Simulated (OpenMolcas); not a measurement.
# One shape, several levels: doublet SiH2S+

Aim: a comparison of 3 runs (UHF/STO-3G, UPBE0/STO-3G, ROCCSD(T)/STO-3G) of doublet SiH2S+. 

Program for the calculation: OpenMolcas 26.06.

1 further run of the same task is left out (set aside as unsound or not needed).

## Step 1: The structure to begin with

The species is SiH2S+ (4 atoms), meant as a doublet with charge +1. SMILES of the parent species: `[SiH]S`. The coordinates come from a PBE0-D4/def2-TZVP relaxation. That shape belongs to the parent species and isn't relaxed for this state.

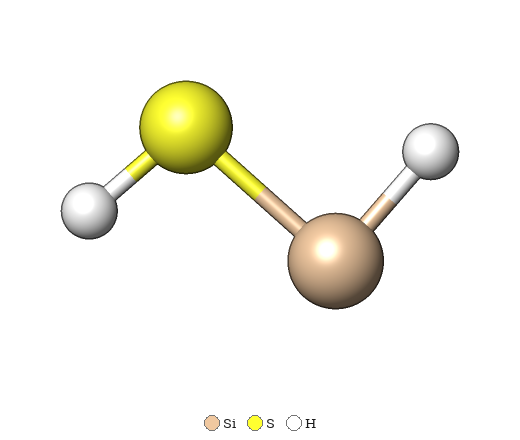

The structure, seen from a chosen angle (silicon light orange, sulfur yellow, hydrogen white).

## Step 2: The energy at UHF/STO-3G (run 1)

Contents of calc.input:

```
&GATEWAY
 BasLib
 $CurrDir
 Coord
 4
 bohr
 Si    -0.49662003    -2.03032175     0.30443488
 S      0.35999283     1.81186941    -0.39041742
 H      1.92279633    -2.25028587     1.85457722
 H     -1.68128933     2.35459875    -1.80695612
 Basis
 STO-3G
 Group
 NoSym

&SEWARD

&SCF
 UHF
 Charge
 1
 Spin
 2
 Thresholds
 1e-10 1e-07 1e-07 1e-05
 PrOrbitals
 1 1
```

The basis set STO-3G is read from a file made from the Basis Set Exchange's data (not shown).

Run with:

```console
$ export MOLCAS_MEM=1860
$ pymolcas calc.input > calc.log
```

The log of the run:

```text
--- Start Module: gateway ---
[...]
--- Stop Module: gateway /rc=_RC_ALL_IS_WELL_ ---
--- Start Module: seward ---
[...]
      Basis functions           20
--- Stop Module: seward /rc=_RC_ALL_IS_WELL_ ---
--- Start Module: scf ---
[...]
       Convergence after  27 Iterations
[...]
::    Total SCF energy                               -679.6880923787
[...]
      Total spin, S                                     0.5102019395
[...]
      Total electronic charge=   31.000000
      Total            charge=    1.000000
[...]
      Dipole Moment (debye):
      Origin of the operator (angstrom)=   -0.0183    0.0105   -0.0335
                   X= -1.8339E+00               Y= -3.2871E+00               Z= -7.6799E-02           Total=  3.7649E+00
      Center of Charge (angstrom)
[...]
--- Stop Module: scf /rc=_RC_ALL_IS_WELL_ ---
[...]
```

It took 2 s on 1 thread of Arm Neoverse V1, shared host; peak memory 0.37 GiB.

## Step 3: The energy at UPBE0/STO-3G (run 2)

Contents of calc.inp:

```
* H2SSi Kohn-Sham DFT

&GATEWAY
 BASLIB=$CurrDir
 COORD
 4
 bohr
 Si    -0.49662003    -2.03032175     0.30443488
 S      0.35999283     1.81186941    -0.39041742
 H      1.92279633    -2.25028587     1.85457722
 H     -1.68128933     2.35459875    -1.80695612
 BASIS=STO-3G
 GROUP=NoSym

&SEWARD
 GRIDINPUT
 Grid=UltraFine
 End of Grid

&SCF
 UHF
 CHARGE=1
 SPIN=2
 KSDFT=PBE0
 THRESHOLDS=1e-10 1e-07 1e-07 1e-05
 PRORBITALS=1 1
```

The basis set STO-3G is read from a file made from the Basis Set Exchange's data (not shown).

Run with:

```console
$ export MOLCAS_MEM=1860
$ pymolcas calc.inp > calc.log
```

The log of the run:

```text
--- Start Module: gateway ---
[...]
--- Stop Module: gateway /rc=_RC_ALL_IS_WELL_ ---
--- Start Module: seward ---
[...]
      Basis functions           20
--- Stop Module: seward /rc=_RC_ALL_IS_WELL_ ---
--- Start Module: scf ---
[...]
       Convergence after  18 Iterations
[...]
::    Total KS-DFT energy                            -680.5796698739
[...]
      Total spin, S                                     0.5042652734
[...]
      Total electronic charge=   31.000000
      Total            charge=    1.000000
[...]
      Dipole Moment (debye):
      Origin of the operator (angstrom)=   -0.0183    0.0105   -0.0335
                   X= -1.5888E+00               Y= -2.3800E+00               Z= -2.1410E-01           Total=  2.8696E+00
      Center of Charge (angstrom)
[...]
--- Stop Module: scf /rc=_RC_ALL_IS_WELL_ ---
[...]
```

Wall time 6.6 s (1 thread of Arm Neoverse V1, shared host); peak memory 0.37 GiB.

## Step 4: The energy at ROCCSD(T)/STO-3G (run 3)

Contents of calc.input:

```
>>> EXPORT MOLCAS_PRINT=2
&GATEWAY
BASLIB = $CurrDir
COORD
4
bohr
Si    -0.49662003    -2.03032175     0.30443488
S      0.35999283     1.81186941    -0.39041742
H      1.92279633    -2.25028587     1.85457722
H     -1.68128933     2.35459875    -1.80695612
BASIS = STO-3G
GROUP = NoSym
&SEWARD
&SCF
UHF
CHARGE = 1
SPIN = 2
THRESHOLDS = 1e-10 1e-07 1e-07 1e-05
PRORBITALS = 1 1
&RASSCF
FILEORB = $Project.UnaOrb
SPIN = 2
NACTEL = 1 0 0
INACTIVE = 15
RAS2 = 1
OUTORBITALS = Canonical
ORBLISTING = Nothing
&MOTRA
JOBIPH
FROZEN = 10
&CCSDT
CCT
TRIPLES = 3
ITERATIONS = 80
ACCURACY = 1e-08
EXTRAPOLATION = 5 4
```

The basis set STO-3G is read from a file made from the Basis Set Exchange's data (not shown).

Run with:

```console
$ export MOLCAS_MEM=1860
$ pymolcas calc.input > calc.log
```

The log of the run:

```text
--- Start Module: gateway ---
[...]
--- Stop Module: gateway /rc=_RC_ALL_IS_WELL_ ---
[...]
      Basis functions           20
[...]
       Convergence after  27 Iterations
[...]
::    Total SCF energy                               -679.6880923787
[...]
      Total spin, S                                     0.5102019395
[...]
      Number of active orbitals                  1
[...]
      Spin quantum number                      0.5
[...]
      Active orbitals                            1
[...]
      Number of CSFs                             1
[...]
      Number of root(s) required                 1
[...]
      Convergence after 15 iterations
[...]
      printout of CI-coefficients larger than  0.05 for root  1
      energy=    -679.684964
      conf/sym  1     Coeff  Weight
             1  u   1.00000 1.00000
      Natural orbitals and occupation numbers for root  1
      sym 1:   1.000000
      ************************************************************************************************************************
      *                                                    Final results                                                     *
[...]
::    RASSCF root number  1 Total energy:   -679.68496446
[...]
      Total electronic charge=   31.000000
      Total            charge=    1.000000
[...]
      Dipole Moment (debye):
      Origin of the operator (angstrom)=   -0.0183    0.0105   -0.0335
                   X= -1.9320E+00               Y= -3.5281E+00               Z= -6.0848E-02           Total=  4.0229E+00
      Center of Charge (angstrom)
[...]
--- Start Module: motra ---
[...]
      *** WARNING: Default frozen orbitals is overwritten by user input.
      *** Default values:   7
[...]
--- Stop Module: motra /rc=_RC_ALL_IS_WELL_ ---
--- Start Module: ccsdt ---
[...]
      Convergence after                    21  Iterations
      Total energy (diff) :    -679.78136010      -0.00000001
[...]
 METHOD                       : CCSD+T(CCSD)+<T3(1)WT1>+<T3(1)UT2> = CCSD(T)
[...]
       CCSD     =      -679.7813600956862
[...]
--- Stop Module: ccsdt /rc=_RC_ALL_IS_WELL_ ---
[...]
```

It took 3 s on 1 thread of Arm Neoverse V1, shared host; peak memory 0.37 GiB.

## Step 5: Overview of the runs

| run | level | integration grid | frozen core orbitals | energy (Eh) | HOMO energy (eV) | LUMO energy (eV) | ⟨S²⟩ | wall time |
| --- | --- | --- | --- | --- | --- | --- | --- | --- |
| 1 | UHF/STO-3G | – | – | -679.688092 | -14.87 | -5.05 | 0.771 | 2 s |
| 2 | UPBE0/STO-3G | UltraFine | – | -680.579670 | -12.36 | -9.27 | 0.759 | 6.6 s |
| 3 | ROCCSD(T)/STO-3G | – | 10 | -679.786304 | – | – | – | 3 s |

## Step 6: What came out

```
             quantity          value
  run 3: total energy  -679.78630 Eh
run 3: (T) correction      -4.94 mEh
```

**Reading.** In runs 1, 2, 3 the basis is minimal, so the values are rough. All runs together took 12 s, the longest 6.6 s.
